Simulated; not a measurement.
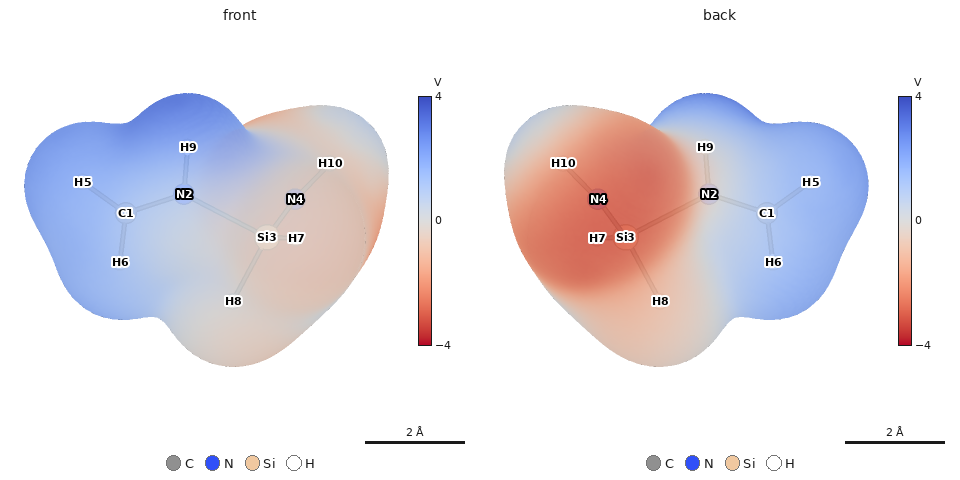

Figure. CH6N2Si. The molecular electrostatic potential painted on the density surface at 0.002 e/bohr³, seen from the front and from behind; the colour scale runs from red (negative) to blue (positive).

Level of theory: RKS PBE0-D4/6-31G*.

```yaml
atoms:
  - { symbol: C, position_ang: [-1.6481, 0.6147, -0.7768] }
  - { symbol: N, position_ang: [-0.6354, 0.8401, -0.0378] }
  - { symbol: Si, position_ang: [0.5911, -0.5364, 0.6853] }
  - { symbol: N, position_ang: [1.8799, -0.6448, -0.2897] }
  - { symbol: H, position_ang: [-2.1493, 1.3983, -1.3437] }
  - { symbol: H, position_ang: [-2.0131, -0.4084, -0.8470] }
  - { symbol: H, position_ang: [0.5352, 0.0038, 2.0913] }
  - { symbol: H, position_ang: [-0.4415, -1.6066, 0.5403] }
  - { symbol: H, position_ang: [-0.3015, 1.8036, -0.0266] }
  - { symbol: H, position_ang: [2.7326, -0.1389, -0.0764] }
```

### Describe the electrostatic potential map.

The most negative region (about −3.0 V, or −69 kcal/mol for a unit charge) lies over N4, the most positive (about +2.9 V, or +67 kcal/mol for a unit charge) over H9. N4 is a likely acceptor of a hydrogen bond.

Timing: the PBE0-D4/6-31G* relaxation behind this (10 atoms in its input) needed 85 s (wall time) on one thread of Arm Neoverse V1, with a peak memory of 0.15 GiB. Launch command: `dft run input.yaml --threads 1 --pin off --max-ram 2048MiB --backend cpu --events-out ev --progress --plain --runs-dir out`. The host was shared, and the program was a development build.
